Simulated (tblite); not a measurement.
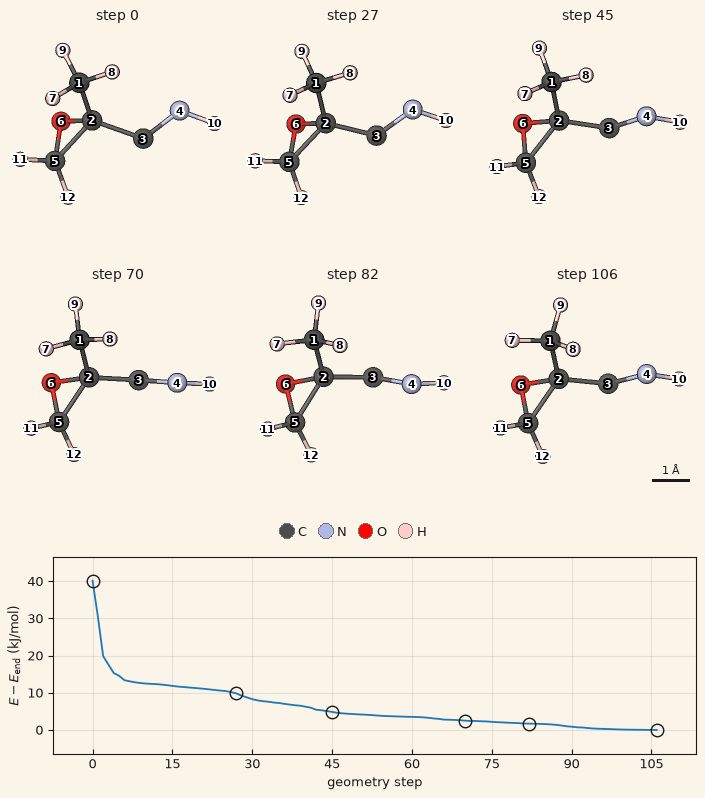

Frames of a relaxation of C₄H₆NO (multiplicity 2), marked on the history of the run. Style: ball-and-stick. Shown from a free direction.

These are results of tblite, GFN2-xTB geometry optimisation, gas phase, not measurements. 

Q: Describe the path.

A: The energy falls by 40.2 kJ/mol in 106 geometry steps. The largest move after the best rigid fit is that of H9, 0.77 Å. Largest moves by element: H 0.77 Å, C 0.62 Å, N 0.37 Å, O 0.32 Å. Near-neighbour distances that change, for instance: C2–C5 1.524 → 1.478 Å, C3–N4 1.278 → 1.237 Å, C2–C3 1.497 → 1.459 Å, C1–H7 1.116 → 1.087 Å. Bond angles that change, for instance: C3–C2–C5 111.8° → 116.4°, C2–C3–N4 123.4° → 127.5°, O6–C5–H12 119.8° → 115.9°. Among other motions, torsion angles change about C2–C3 by about 80°, C1–C2 by about 55°. Cost: 0.35 s on 1 thread of Arm Neoverse V2, with other jobs on the host. From step 0 to 27: N4 moves most (0.25 Å), energy −30.3 kJ/mol. From step 27 to 45: C3 moves most (0.32 Å), energy −4.99 kJ/mol. From step 45 to 70: H7 moves most (0.32 Å), energy −2.35 kJ/mol. From step 70 to 82: H atoms move most (0.24 Å), energy −0.80 kJ/mol. From step 82 to 106: N4 moves most (0.28 Å), energy −1.70 kJ/mol.
